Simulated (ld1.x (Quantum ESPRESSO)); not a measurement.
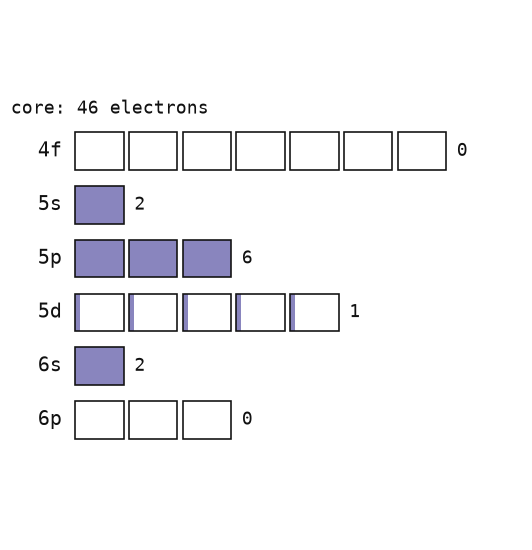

*The valence shells of the reference configuration: a box for each of the 2l + 1 orbitals, shaded by the share of the shell that is filled, with the electron count at the right.*

**Run report: La, pseudopotential generation**

Lanthanum (La, Z = 57), core [Kr] 4d10, reference valence 4f0 5s2 5p6 5d1 6s2 6p0, valence charge 11. Level asked for: PAW potential, PBE, fully relativistic, made with ld1.x (Quantum ESPRESSO) 7.5.

### Input file
```
 &input
   title='La', zed=57., rel=2, dft='PBE', iswitch=3,
   config='[Xe] 4f0 5d1 6s2 6p0', rel_dist='average',
   nld=7, rlderiv=4.20, eminld=-5.0, emaxld=5.0, deld=0.02
 /
 &inputp
   pseudotype=3, lpaw=.true., tm=.true., lloc=-1, rcloc=0.90,
   nlcc=.true.,
   which_augfun='BESSEL', rmatch_augfun=0.60,
   file_pseudopw='La.UPF', file_wfcaegen='ae.wfc', file_wfcncgen='nc.wfc', file_beta='beta', file_chi='chi', file_wfcusgen='us.wfc'
 /
8
5S  1  0   2.00   0.00  2.65  3.00  0.0
6S  2  0   2.00   0.00  2.65  3.00  0.0
5P  2  1   6.00   0.00  2.80  3.85  0.0
6P  3  1   0.00   0.00  2.80  3.85  0.0
5D  3  2   1.00   0.00  0.70  0.95  0.0
5D  3  2   0.00   2.35  0.70  0.95  0.0
4F  4  3   0.00   0.00  1.35  1.75  0.0
4F  4  3   0.00   2.25  1.35  1.75  0.0
 &test
   configts(1)='4f0 5s2 5p6 5d1 6s2 6p0'
 /
```

Command:
```bash
ld1.x < La.in > La.out
```

### The program's output
```
     Program LD1 v.7.5
     --------------------------- All-electron run ----------------------------

     La
     dirac relativistic calculation

     atomic number is 57.00
     dft =PBE   lsd =0 sic =0 latt =0  beta=0.20 tr2=1.0E-14
     Exchange-correlation= PBE
                           (   1   4   3   4   0   0   0)
     mesh =1253 r(mesh) = 100.17801 a.u. xmin = -7.00 dx = 0.01250
     1 Ry =  13.60569312 eV, c = 137.03599908

     n l j   nl                  e(Ry)          e(Ha)          e(eV)
     Spin orbit split results
     1 0 0.5 1S 1( 2.00)     -2845.8504     -1422.9252    -38719.7669
     2 0 0.5 2S 1( 2.00)      -452.8446      -226.4223     -6161.2644
     2 1 0.5 2P 1( 2.00)      -427.0574      -213.5287     -5810.4120
     2 1 1.5 2P 1( 4.00)      -396.6927      -198.3463     -5397.2786
     3 0 0.5 3S 1( 2.00)       -96.8595       -48.4297     -1317.8404
     3 1 0.5 3P 1( 2.00)       -85.9931       -42.9965     -1169.9957
     3 1 1.5 3P 1( 4.00)       -80.0750       -40.0375     -1089.4752
     4 0 0.5 4S 1( 2.00)       -19.5608        -9.7804      -266.1386
     4 1 0.5 4P 1( 2.00)       -15.5631        -7.7816      -211.7469
     4 1 1.5 4P 1( 4.00)       -14.3043        -7.1522      -194.6201
     3 2 1.5 3D 1( 4.00)       -61.0522       -30.5261      -830.6571
     3 2 2.5 3D 1( 6.00)       -59.7861       -29.8931      -813.4320
     5 0 0.5 5S 1( 2.00)        -2.8574        -1.4287       -38.8770
     5 1 0.5 5P 1( 2.00)        -1.7738        -0.8869       -24.1343
     5 1 1.5 5P 1( 4.00)        -1.5895        -0.7948       -21.6269
     4 2 1.5 4D 1( 4.00)        -7.7532        -3.8766      -105.4873
     4 2 2.5 4D 1( 6.00)        -7.5346        -3.7673      -102.5141
     4 3 2.5 4F 1( 0.00)        -0.3309        -0.1654        -4.5015
     4 3 3.5 4F 1( 0.00)        -0.3106        -0.1553        -4.2259
     5 2 1.5 5D 1( 0.40)        -0.2353        -0.1177        -3.2016
     5 2 2.5 5D 1( 0.60)        -0.2215        -0.1108        -3.0138
     6 0 0.5 6S 1( 2.00)        -0.2704        -0.1352        -3.6791
     6 1 0.5 6P 1( 0.00)        -0.1082        -0.0541        -1.4724
     6 1 1.5 6P 1( 0.00)        -0.0957        -0.0478        -1.3016
     Averaged results
     1 0     1S 1( 2.00)     -2845.8504     -1422.9252    -38719.7669
     2 0     2S 1( 2.00)      -452.8446      -226.4223     -6161.2644
     2 1     2P 1( 6.00)      -406.8142      -203.4071     -5534.9897
     3 0     3S 1( 2.00)       -96.8595       -48.4297     -1317.8404
     3 1     3P 1( 6.00)       -82.0477       -41.0238     -1116.3154
     4 0     4S 1( 2.00)       -19.5608        -9.7804      -266.1386
     4 1     4P 1( 6.00)       -14.7239        -7.3620      -200.3290
     3 2     3D 1(10.00)       -60.2926       -30.1463      -820.3220
     5 0     5S 1( 2.00)        -2.8574        -1.4287       -38.8770
     5 1     5P 1( 6.00)        -1.6510        -0.8255       -22.4627
     4 2     4D 1(10.00)        -7.6221        -3.8110      -103.7034
     4 3     4F 1( 0.00)        -0.3193        -0.1596        -4.3440
     5 2     5D 1( 1.00)        -0.2270        -0.1135        -3.0889
     6 0     6S 1( 2.00)        -0.2704        -0.1352        -3.6791
     6 1     6P 1( 0.00)        -0.0999        -0.0499        -1.3586

     final scf error:  1.0E-15 reached in  24 iterations

     Etot =  -16995.022439 Ry,   -8497.511219 Ha, -231229.059917 eV

     Ekin =   18188.867978 Ry,    9094.433989 Ha,  247472.155967 eV
     Encl =  -41348.591448 Ry,  -20674.295724 Ha, -562576.246309 eV
     Eh   =    6572.473801 Ry,    3286.236901 Ha,   89423.061599 eV
     Exc  =    -407.772770 Ry,    -203.886385 Ha,   -5548.031175 eV

     normalization and overlap integrals

     s(1S/1S) =  1.000000  <r> =   0.0251  <r2> =    0.0009  r(max) =   0.0161
     s(2S/2S) =  1.000000  <r> =   0.1070  <r2> =    0.0136  r(max) =   0.0914
     s(2P/2P) =  1.000000  <r> =   0.0899  <r2> =    0.0100  r(max) =   0.0694
     s(2P/2P) =  1.000000  <r> =   0.0960  <r2> =    0.0112  r(max) =   0.0748
     s(3S/3S) =  1.000000  <r> =   0.2848  <r2> =    0.0928  r(max) =   0.2610
     s(3P/3P) =  1.000000  <r> =   0.2747  <r2> =    0.0877  r(max) =   0.2483
     s(3P/3P) =  1.000000  <r> =   0.2867  <r2> =    0.0953  r(max) =   0.2578
     s(4S/4S) =  1.000000  <r> =   0.6542  <r2> =    0.4829  r(max) =   0.6108
     s(4P/4P) =  1.000000  <r> =   0.6746  <r2> =    0.5176  r(max) =   0.6184
     s(4P/4P) =  1.000000  <r> =   0.7016  <r2> =    0.5595  r(max) =   0.6421
     s(3D/3D) =  1.000000  <r> =   0.2577  <r2> =    0.0785  r(max) =   0.2085
     s(3D/3D) =  1.000000  <r> =   0.2615  <r2> =    0.0806  r(max) =   0.2111
     s(5S/5S) =  1.000000  <r> =   1.5577  <r2> =    2.7251  r(max) =   1.4112
     s(5P/5P) =  1.000000  <r> =   1.7498  <r2> =    3.4675  r(max) =   1.5403
     s(5P/5P) =  1.000000  <r> =   1.8301  <r2> =    3.7958  r(max) =   1.5991
     s(4D/4D) =  1.000000  <r> =   0.7621  <r2> =    0.6737  r(max) =   0.6666
     s(4D/4D) =  1.000000  <r> =   0.7717  <r2> =    0.6906  r(max) =   0.6750
     s(4F/4F) =  1.000000  <r> =   1.1737  <r2> =    1.8503  r(max) =   0.7460
     s(4F/4F) =  1.000000  <r> =   1.1872  <r2> =    1.8994  r(max) =   0.7460
     s(5D/5D) =  1.000000  <r> =   2.9627  <r2> =   10.5835  r(max) =   2.1857
     s(5D/5D) =  1.000000  <r> =   3.0308  <r2> =   11.0918  r(max) =   2.2411
     s(6S/6S) =  1.000000  <r> =   4.4240  <r2> =   22.1430  r(max) =   3.8361
     s(6P/6P) =  1.000000  <r> =   5.7915  <r2> =   38.4124  r(max) =   4.8040
     s(6P/6P) =  1.000000  <r> =   6.0737  <r2> =   42.2516  r(max) =   5.0503

     ------------------------ End of All-electron run ------------------------

     --------------------- Generating PAW atomic setup --------------------

      Generating local potential from pseudized AE potential:
      Matching radius rcloc =   0.9000

      Local pseudo, rcloc= 0.911 Estimated cut-off energy=    29.58 Ry

      Computing core charge for nlcc:

       r > 1.14 : true rho core
       r < 1.14 : rho core = a sin(br)/r    a=  14.31  b=   2.38

      Integrated core pseudo-charge :   8.67

     Fully relativistic calculation: |psi|^2

     Wfc 5S LC norm =  0.99980084 SC norm =  0.00019916 missing  0.00000000
     Speed at rcutus      0.246 a.u.,  v/c =  0.001795,  (v/c)^2 = -0.00000322

     Wfc 6S LC norm =  0.99997517 SC norm =  0.00002368 missing  0.00000115
     Speed at rcutus      0.394 a.u.,  v/c =  0.002878,  (v/c)^2 =  0.00000828

     Wfc 5P LC norm =  0.99984141 SC norm =  0.00015858 missing  0.00000001
     Speed at rcutus      0.115 a.u.,  v/c =  0.000841,  (v/c)^2 = -0.00000071

     Wfc 5P LC norm =  0.99985406 SC norm =  0.00014591 missing  0.00000002
     Speed at rcutus      0.129 a.u.,  v/c =  0.000938,  (v/c)^2 = -0.00000088

     Wfc 6P LC norm =  0.99998613 SC norm =  0.00001376 missing  0.00000011
     Speed at rcutus      0.288 a.u.,  v/c =  0.002100,  (v/c)^2 =  0.00000441

     Wfc 6P LC norm =  0.99998733 SC norm =  0.00001084 missing  0.00000182
     Speed at rcutus      0.271 a.u.,  v/c =  0.001977,  (v/c)^2 =  0.00000391

     Wfc 5D LC norm =  0.99994074 SC norm =  0.00005924 missing  0.00000002
     Speed at rcutus      0.058 a.u.,  v/c =  0.000426,  (v/c)^2 =  0.00000018

     Wfc 5D LC norm =  0.99994325 SC norm =  0.00005558 missing  0.00000117
     Speed at rcutus      0.009 a.u.,  v/c =  0.000068,  (v/c)^2 =  0.00000000

     Wfc 4F LC norm =  0.99969306 SC norm =  0.00030694 missing  0.00000000
     Speed at rcutus      0.935 a.u.,  v/c =  0.006821,  (v/c)^2 =  0.00004653

     Wfc 4F LC norm =  0.99969766 SC norm =  0.00030228 missing  0.00000005
     Speed at rcutus      0.945 a.u.,  v/c =  0.006894,  (v/c)^2 =  0.00004753
      Wfc-us  5S rcutus= 3.025  Estimated cut-off energy=     6.35 Ry
      Wfc-us  6S rcutus= 3.025  Estimated cut-off energy=    12.94 Ry
      Wfc-us  5P rcutus= 3.884  Estimated cut-off energy=     6.03 Ry
      Wfc-us  5P rcutus= 3.884  Estimated cut-off energy=     5.97 Ry
      Wfc-us  6P rcutus= 3.884  Estimated cut-off energy=     4.69 Ry
      Wfc-us  6P rcutus= 3.884  Estimated cut-off energy=    11.18 Ry
      Wfc-us  5D rcutus= 0.958  Estimated cut-off energy=   185.87 Ry
      Wfc-us  5D rcutus= 0.958  Estimated cut-off energy=   181.22 Ry
      Wfc-us  5D rcutus= 0.958  Estimated cut-off energy=   206.46 Ry
      l=   2 integral=    0.000002167 r(ikk)     1.085400162

 %%%%%%%%%%%%%%%%%%%%%%%%%%%%%%%%%%%%%%%%%%%%%%%%%%%%%%%%%%%%%%%%%%%%%%%%%%%%%%
     Error in routine compute_chi (1):
     chi too large beyond r_c
 %%%%%%%%%%%%%%%%%%%%%%%%%%%%%%%%%%%%%%%%%%%%%%%%%%%%%%%%%%%%%%%%%%%%%%%%%%%%%%

     stopping ...
```

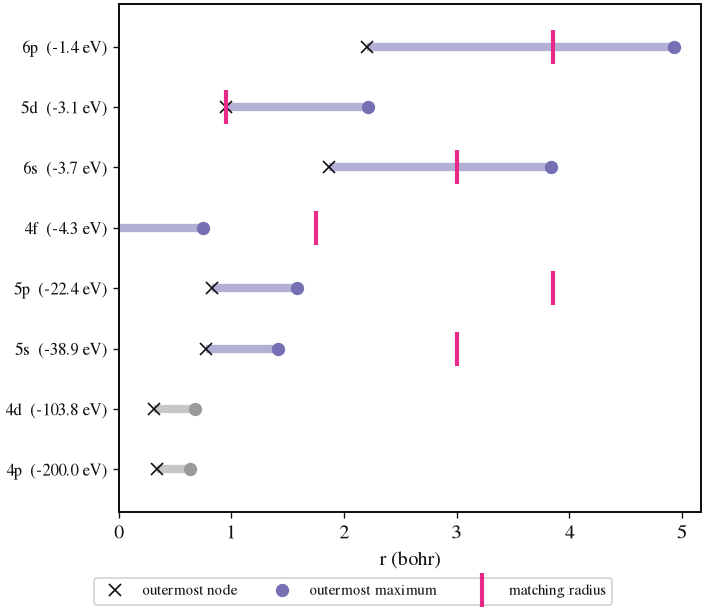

*Outer shells of the all-electron reference atom: each bar runs from the outermost node (or the nucleus) to the outermost maximum of u(r); the tick is the radius chosen for the pseudo-wave. Shells without a tick have no pseudo-wave of their own. Levels, nodes and maxima are from ld1.x, scalar-relativistic.*

- Radii against the shells: 5s: 3.00 bohr, outside the maximum; 5p: 3.85 bohr, outside the maximum; 4f: 1.75 bohr, outside the maximum; 6s: 3.00 bohr, between node and maximum; 5d: 0.95 bohr, between node and maximum; 6p: 3.85 bohr, between node and maximum.

### What the run reported

| quantity | value |
| --- | --- |
| outcome | ended with an error |
| hardware | 1 CPU thread, shared host |

### What went wrong

The generator stopped with the message “compute_chi: chi too large beyond r_c”. In words: the function χ = (ε − T − V_loc)φ does not vanish beyond the cutoff radius.

Cost: the calculation behind this lasted 0.14 s of wall time on one thread (processor not recorded).
